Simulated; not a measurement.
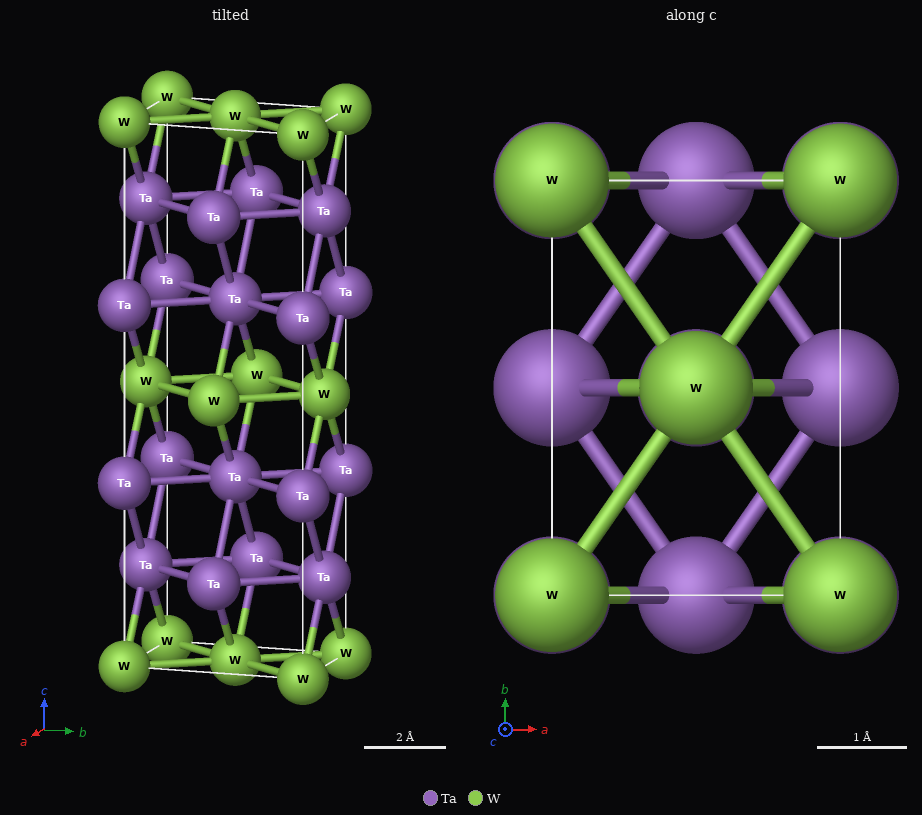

An orthographic ball-and-stick view of the structure, slightly off an axis and along the c axis. The lines enclose the conventional unit cell; boundary atoms appear with their images. Cell: a = 3.25 Å, b = 4.68 Å, c = 13.77 Å, α = 90.00°, β = 90.00°, γ = 90.00°.

Its origin is a structure type filled with these elements by a generator (whether the compound takes this form wasn't checked). Earlier steps of the study may have refined or changed the cell and positions. An electronic-structure calculation with the program was run on it.

**What is this?**

The compound is Ta₂W. Its lattice is face-centred orthorhombic, its space group Fmmm (No. 69). There are 12 atoms in the cell: 8 Ta, 4 W. The Ta atoms are each bonded to six Ta and two W in a cubic arrangement (about 2.9 Å to Ta, 2.8 Å to W). W bonds to four Ta and four W in a cubic arrangement (about 2.8 Å to Ta, 2.8 Å to W). Not all metal-metal contacts are counted. The bonds build a three-dimensional framework.

Run with an electronic-structure code, DFT PBE, scalar-relativistic, plane waves, PAW and these settings: a kinetic-energy cutoff of 420 eV, k-points about 0.13 Å⁻¹ apart, Gaussian smearing of 0.1 eV, no spin polarisation.

**Is the electronic structure metallic or gapped?**

A metal: bands cross the Fermi level.

**What net charge does each kind of atom have (Bader)?**

Ta +0.21 e; W -0.42 e.

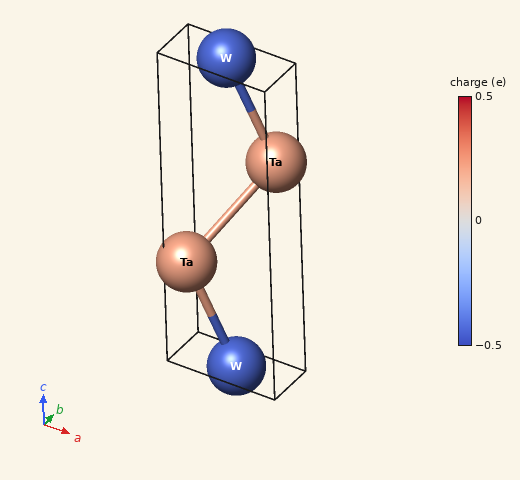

The atoms coloured by those charges. The run's cell of 3 atoms is drawn in a reduced setting, so axes and origin can differ from the first picture.

**Does this geometry sit at a stationary point of the energy?**

Yes. All forces vanish to within 0.01 eV/Å. The pressure is 0.0 GPa, close to zero.

The PBE single point behind this (3 atoms in its input) needed 2.8 min on one thread of Intel Xeon at 2.7 GHz, with a peak memory of 1.6 GiB. The command was `dft run input.yaml --threads 1 --pin off --max-ram 2560MiB --backend cpu --events-out ev --progress --plain --runs-dir out`. The host was shared, and the program was a development build.
